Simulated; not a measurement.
AlH5O: molecular dynamics (part 5 of 5)

AlH5O, SMILES [OH2+][AlH3-]; RKS PBE/def2-SVP. It belongs to a series of runs on one base structure; here: dynamics from the last frame of an earlier run.

Geometry of the input (Å):
```
O  -0.1165  -1.1022  -0.1408
Al 0.1479  0.8237  -0.1606
H  -1.0636  -1.4339  -0.1978
H  0.2559  -1.6015  0.6036
H  -0.0309  1.2882  -1.6736
H  -1.2184  1.2224  0.6806
H  1.4641  0.7890  0.7906
```

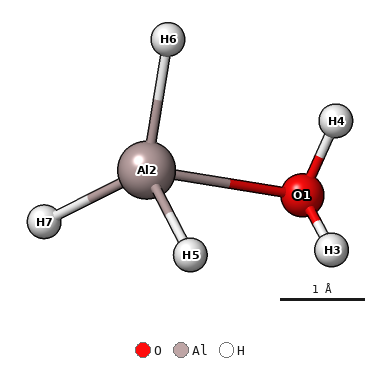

Fig. 1: The geometry at step 149 of the log (ball-and-stick view, seen at a tilt; atoms are numbered from 1 in the order of the input).

## Trajectory as extended XYZ, continued
```
7
Properties=species:S:1:pos:R:3:forces:R:3 step=131 time_fs=65.5 energy=-8715.00102 temperature=232.8
O    -0.1058   -1.2479   -0.0856   -0.6507   0.0509   1.4497
Al    0.1463    0.9059   -0.1375    0.2770  -0.6140  -0.3206
H    -0.4494   -1.2534   -0.9813   -0.2042  -0.1429  -1.2094
H    -0.9113   -1.5203    0.4457    0.9532   0.3510  -0.3378
H    -0.0670    0.8016   -1.7441   -0.4715   0.0784   0.0084
H    -0.9946    1.1614    0.9589   -0.0580   0.1883  -0.0245
H     1.7025    1.1856    0.0300    0.1542   0.0884   0.4343
7
Properties=species:S:1:pos:R:3:forces:R:3 step=132 time_fs=66.0 energy=-8715.01553 temperature=254.8
O    -0.1059   -1.2470   -0.0855   -0.4208   0.1687   1.1315
Al    0.1466    0.9045   -0.1370    0.2403  -0.5867  -0.2607
H    -0.4437   -1.2561   -0.9866   -0.1501  -0.1416  -1.0459
H    -0.9094   -1.5019    0.4415    0.6656   0.2279  -0.1642
H    -0.0729    0.8022   -1.7363   -0.4766   0.0736  -0.0697
H    -1.0021    1.1624    0.9556   -0.0181   0.1731  -0.0379
H     1.7021    1.1908    0.0223    0.1596   0.0850   0.4468
7
Properties=species:S:1:pos:R:3:forces:R:3 step=134 time_fs=67.0 energy=-8715.03701 temperature=287.4
O    -0.1062   -1.2450   -0.0849    0.1524   0.4188   0.0443
Al    0.1473    0.9016   -0.1362    0.1816  -0.5280  -0.1426
H    -0.4332   -1.2627   -1.0039    0.0540  -0.1244  -0.3722
H    -0.9016   -1.4636    0.4322   -0.1195  -0.0435   0.2910
H    -0.0882    0.8039   -1.7215   -0.4787   0.0644  -0.2177
H    -1.0171    1.1655    0.9486    0.0625   0.1400  -0.0636
H     1.7024    1.2020    0.0100    0.1478   0.0726   0.4608
7
Properties=species:S:1:pos:R:3:forces:R:3 step=136 time_fs=68.0 energy=-8715.03224 temperature=280.7
O    -0.1065   -1.2428   -0.0842    0.7129   0.5864  -1.0981
Al    0.1480    0.8984   -0.1355    0.1436  -0.4640  -0.0488
H    -0.4221   -1.2704   -1.0248    0.2454  -0.0901   0.4123
H    -0.8951   -1.4257    0.4258   -0.8810  -0.2474   0.6924
H    -0.1080    0.8063   -1.7088   -0.4672   0.0572  -0.3359
H    -1.0315    1.1699    0.9410    0.1381   0.1052  -0.0824
H     1.7041    1.2138    0.0022    0.1081   0.0527   0.4607
7
Properties=species:S:1:pos:R:3:forces:R:3 step=137 time_fs=68.5 energy=-8715.02664 temperature=272.6
O    -0.1065   -1.2415   -0.0841    0.8694   0.6093  -1.4790
Al    0.1484    0.8968   -0.1351    0.1315  -0.4299  -0.0188
H    -0.4158   -1.2747   -1.0342    0.2989  -0.0706   0.7308
H    -0.8945   -1.4076    0.4248   -1.0964  -0.2915   0.7756
H    -0.1196    0.8077   -1.7036   -0.4551   0.0548  -0.3770
H    -1.0383    1.1726    0.9369    0.1719   0.0878  -0.0876
H     1.7053    1.2199   -0.0001    0.0798   0.0402   0.4559
7
Properties=species:S:1:pos:R:3:forces:R:3 step=139 time_fs=69.5 energy=-8715.03126 temperature=279.8
O    -0.1061   -1.2388   -0.0846    0.7572   0.5422  -1.6207
Al    0.1492    0.8934   -0.1344    0.1162  -0.3576  -0.0038
H    -0.4010   -1.2836   -1.0472    0.2983  -0.0383   1.0947
H    -0.9014   -1.3734    0.4284   -0.9955  -0.2641   0.5916
H    -0.1460    0.8108   -1.6960   -0.4162   0.0531  -0.4129
H    -1.0505    1.1784    0.9281    0.2283   0.0541  -0.0870
H     1.7083    1.2324   -0.0014    0.0116   0.0105   0.4380
7
Properties=species:S:1:pos:R:3:forces:R:3 step=141 time_fs=70.5 energy=-8715.05442 temperature=314.8
O    -0.1053   -1.2357   -0.0860    0.2120   0.4263  -0.9909
Al    0.1500    0.8899   -0.1337    0.1050  -0.2805  -0.0548
H    -0.3834   -1.2928   -1.0499    0.1661  -0.0294   1.0356
H    -0.9175   -1.3417    0.4375   -0.3304  -0.1707   0.0522
H    -0.1764    0.8145   -1.6922   -0.3560   0.0556  -0.3822
H    -1.0605    1.1848    0.9185    0.2669   0.0222  -0.0705
H     1.7114    1.2450    0.0016   -0.0637  -0.0236   0.4107
7
Properties=species:S:1:pos:R:3:forces:R:3 step=143 time_fs=71.5 energy=-8715.06818 temperature=335.8
O    -0.1043   -1.2323   -0.0880   -0.3412   0.3781   0.0800
Al    0.1509    0.8863   -0.1330    0.0897  -0.2003  -0.1667
H    -0.3643   -1.3024   -1.0430   -0.0602  -0.0565   0.5690
H    -0.9366   -1.3116    0.4470    0.4367  -0.1139  -0.5277
H    -0.2102    0.8187   -1.6921   -0.2749   0.0602  -0.2916
H    -1.0680    1.1913    0.9082    0.2860  -0.0075  -0.0387
H     1.7139    1.2573    0.0084   -0.1362  -0.0601   0.3756
7
Properties=species:S:1:pos:R:3:forces:R:3 step=144 time_fs=72.0 energy=-8715.06688 temperature=334.0
O    -0.1039   -1.2306   -0.0890   -0.5157   0.3925   0.6614
Al    0.1513    0.8845   -0.1327    0.0786  -0.1596  -0.2405
H    -0.3548   -1.3074   -1.0372   -0.1901  -0.0846   0.2202
H    -0.9451   -1.2970    0.4502    0.7349  -0.1108  -0.7499
H    -0.2281    0.8210   -1.6931   -0.2274   0.0624  -0.2292
H    -1.0707    1.1946    0.9029    0.2882  -0.0215  -0.0177
H     1.7147    1.2633    0.0132   -0.1685  -0.0784   0.3556
7
Properties=species:S:1:pos:R:3:forces:R:3 step=146 time_fs=73.0 energy=-8715.05561 temperature=317.2
O    -0.1032   -1.2269   -0.0907   -0.6016   0.4778   1.6630
Al    0.1523    0.8807   -0.1321    0.0478  -0.0784  -0.4100
H    -0.3375   -1.3180   -1.0249   -0.4266  -0.1582  -0.5288
H    -0.9562   -1.2686    0.4508    1.0443  -0.1457  -0.9828
H    -0.2655    0.8261   -1.6967   -0.1222   0.0652  -0.0854
H    -1.0741    1.2010    0.8922    0.2789  -0.0473   0.0322
H     1.7151    1.2747    0.0253   -0.2206  -0.1134   0.3118
7
Properties=species:S:1:pos:R:3:forces:R:3 step=148 time_fs=74.0 energy=-8715.05355 temperature=314.2
O    -0.1030   -1.2229   -0.0914   -0.3760   0.5714   2.0693
Al    0.1532    0.8770   -0.1316    0.0044   0.0007  -0.5890
H    -0.3243   -1.3302   -1.0175   -0.5441  -0.2140  -0.9895
H    -0.9576   -1.2417    0.4422    0.9221  -0.2094  -0.9077
H    -0.3040    0.8319   -1.7011   -0.0091   0.0646   0.0633
H    -1.0749    1.2069    0.8818    0.2535  -0.0690   0.0894
H     1.7133    1.2849    0.0403   -0.2509  -0.1443   0.2642
7
Properties=species:S:1:pos:R:3:forces:R:3 step=149 time_fs=74.5 energy=-8715.06006 temperature=324.0
O    -0.1029   -1.2208   -0.0913   -0.1663   0.5912   1.9400
Al    0.1537    0.8751   -0.1315   -0.0219   0.0388  -0.6751
H    -0.3195   -1.3370   -1.0171   -0.5358  -0.2157  -0.9986
H    -0.9549   -1.2289    0.4346    0.6967  -0.2416  -0.7582
H    -0.3234    0.8349   -1.7031    0.0482   0.0630   0.1328
H    -1.0743    1.2096    0.8769    0.2358  -0.0780   0.1196
H     1.7115    1.2896    0.0488   -0.2567  -0.1575   0.2395
7
Properties=species:S:1:pos:R:3:forces:R:3 step=151 time_fs=75.5 energy=-8715.07487 temperature=346.0
O    -0.1029   -1.2163   -0.0902    0.4128   0.5362   1.0583
Al    0.1546    0.8714   -0.1314   -0.0831   0.1107  -0.8296
H    -0.3138   -1.3521   -1.0232   -0.3994  -0.1467  -0.5700
H    -0.9452   -1.2052    0.4143   -0.0342  -0.2870  -0.2816
H    -0.3617    0.8416   -1.7061    0.1595   0.0573   0.2524
H    -1.0715    1.2145    0.8681    0.1926  -0.0922   0.1809
H     1.7062    1.2977    0.0675   -0.2482  -0.1783   0.1897
7
Properties=species:S:1:pos:R:3:forces:R:3 step=153 time_fs=76.5 energy=-8715.06563 temperature=331.9
O    -0.1026   -1.2115   -0.0885    1.0581   0.3650  -0.1975
Al    0.1555    0.8677   -0.1316   -0.1553   0.1749  -0.9499
H    -0.3118   -1.3686   -1.0346   -0.1847  -0.0053   0.1570
H    -0.9359   -1.1841    0.3915   -0.9087  -0.2917   0.2694
H    -0.3984    0.8487   -1.7067    0.2615   0.0499   0.3391
H    -1.0669    1.2185    0.8609    0.1424  -0.1020   0.2407
H     1.6984    1.3041    0.0880   -0.2134  -0.1907   0.1413
7
Properties=species:S:1:pos:R:3:forces:R:3 step=154 time_fs=77.0 energy=-8715.05217 temperature=311.6
O    -0.1023   -1.2090   -0.0877    1.2851   0.2590  -0.7384
Al    0.1559    0.8659   -0.1318   -0.1954   0.2034  -0.9946
H    -0.3116   -1.3769   -1.0401   -0.0799   0.0720   0.4980
H    -0.9340   -1.1747    0.3807   -1.2464  -0.2813   0.4791
H    -0.4159    0.8525   -1.7059    0.3074   0.0461   0.3687
H    -1.0641    1.2201    0.8582    0.1161  -0.1056   0.2690
H     1.6938    1.3066    0.0988   -0.1869  -0.1935   0.1182
7
Properties=species:S:1:pos:R:3:forces:R:3 step=156 time_fs=78.0 energy=-8715.03213 temperature=281.3
O    -0.1010   -1.2039   -0.0864    1.2660   0.0735  -1.3025
Al    0.1567    0.8623   -0.1325   -0.2830   0.2528  -1.0490
H    -0.3116   -1.3929   -1.0470    0.0851   0.1981   0.9544
H    -0.9396   -1.1578    0.3628   -1.4001  -0.2592   0.6013
H    -0.4486    0.8604   -1.7014    0.3865   0.0395   0.4003
H    -1.0576    1.2226    0.8547    0.0642  -0.1119   0.3199
H     1.6832    1.3103    0.1211   -0.1187  -0.1929   0.0756
7
Properties=species:S:1:pos:R:3:forces:R:3 step=158 time_fs=79.0 energy=-8715.03653 temperature=287.4
O    -0.0989   -1.1987   -0.0858    0.5738  -0.0128  -1.0967
Al    0.1574    0.8588   -0.1336   -0.3783   0.2942  -1.0527
H    -0.3108   -1.4071   -1.0450    0.1713   0.2484   1.0170
H    -0.9581   -1.1433    0.3505   -0.7954  -0.2612   0.3400
H    -0.4775    0.8686   -1.6932    0.4462   0.0351   0.3952
H    -1.0505    1.2240    0.8543    0.0186  -0.1184   0.3591
H     1.6715    1.3121    0.1442   -0.0361  -0.1853   0.0380
7
Properties=species:S:1:pos:R:3:forces:R:3 step=159 time_fs=79.5 energy=-8715.04149 temperature=294.7
O    -0.0977   -1.1961   -0.0858    0.0968  -0.0119  -0.7788
Al    0.1577    0.8571   -0.1343   -0.4272   0.3135  -1.0340
H    -0.3098   -1.4133   -1.0403    0.1838   0.2367   0.8966
H    -0.9707   -1.1371    0.3457   -0.3295  -0.2699   0.1436
H    -0.4905    0.8729   -1.6876    0.4682   0.0337   0.3790
H    -1.0469    1.2243    0.8553    0.0000  -0.1226   0.3726
H     1.6654    1.3124    0.1559    0.0078  -0.1797   0.0210
7
Properties=species:S:1:pos:R:3:forces:R:3 step=161 time_fs=80.5 energy=-8715.03900 temperature=290.7
O    -0.0954   -1.1910   -0.0861   -0.7856   0.0627   0.0677
Al    0.1582    0.8538   -0.1360   -0.5211   0.3538  -0.9529
H    -0.3066   -1.4241   -1.0251    0.1550   0.1370   0.3946
H    -0.9970   -1.1265    0.3368    0.5867  -0.2856  -0.2030
H    -0.5129    0.8816   -1.6739    0.4954   0.0324   0.3197
H    -1.0397    1.2240    0.8601   -0.0252  -0.1336   0.3843
H     1.6535    1.3116    0.1794    0.0947  -0.1668  -0.0105
7
Properties=species:S:1:pos:R:3:forces:R:3 step=163 time_fs=81.5 energy=-8715.01865 temperature=259.8
O    -0.0935   -1.1858   -0.0863   -1.3174   0.1907   0.9304
Al    0.1585    0.8506   -0.1379   -0.5997   0.4018  -0.8125
H    -0.3019   -1.4336   -1.0061    0.0851  -0.0400  -0.3080
H    -1.0179   -1.1186    0.3261    1.1925  -0.2821  -0.3674
H    -0.5306    0.8907   -1.6571    0.4991   0.0328   0.2249
H    -1.0327    1.2224    0.8686   -0.0314  -0.1487   0.3731
H     1.6425    1.3092    0.2028    0.1718  -0.1545  -0.0404
7
Properties=species:S:1:pos:R:3:forces:R:3 step=164 time_fs=82.0 energy=-8715.00784 temperature=243.4
O    -0.0928   -1.1832   -0.0863   -1.4249   0.2490   1.2637
Al    0.1586    0.8490   -0.1390   -0.6293   0.4301  -0.7204
H    -0.2992   -1.4384   -0.9973    0.0548  -0.1345  -0.6414
H    -1.0244   -1.1156    0.3194    1.3305  -0.2713  -0.3696
H    -0.5377    0.8953   -1.6478    0.4921   0.0338   0.1648
H    -1.0293    1.2211    0.8742   -0.0270  -0.1576   0.3586
H     1.6376    1.3074    0.2144    0.2038  -0.1496  -0.0557
7
Properties=species:S:1:pos:R:3:forces:R:3 step=166 time_fs=83.0 energy=-8715.00021 temperature=231.8
O    -0.0922   -1.1778   -0.0856   -1.3487   0.2822   1.5143
Al    0.1586    0.8461   -0.1414   -0.6619   0.4955  -0.4958
H    -0.2934   -1.4492   -0.9850    0.0523  -0.2623  -1.0393
H    -1.0278   -1.1117    0.3036    1.2531  -0.2334  -0.2257
H    -0.5483    0.9048   -1.6282    0.4604   0.0384   0.0215
H    -1.0227    1.2173    0.8879   -0.0050  -0.1769   0.3130
H     1.6292    1.3029    0.2371    0.2499  -0.1434  -0.0881
```

## Key numbers

| quantity | value |
| --- | --- |
| outcome | finished |
| mean temperature over the second half | 278 K |
| trajectory | 166 steps, 83 fs |
| ensemble | nve |
| temperature in the input | 300.0 K |
| time step | 0.5 fs |
| potential energy (last step) | −8715.0002 eV |
| mean-field energy (last step) | −8715.0002 eV |
| largest force (length of the vector) (last step) | 2.047 eV/Å |
| hardware | 1 thread of Arm Neoverse V2, 24 GiB of memory available, shared host |
| wall time | 2.6 min |
| peak memory | 0.092 GiB |

So short a trajectory is not equilibrated.
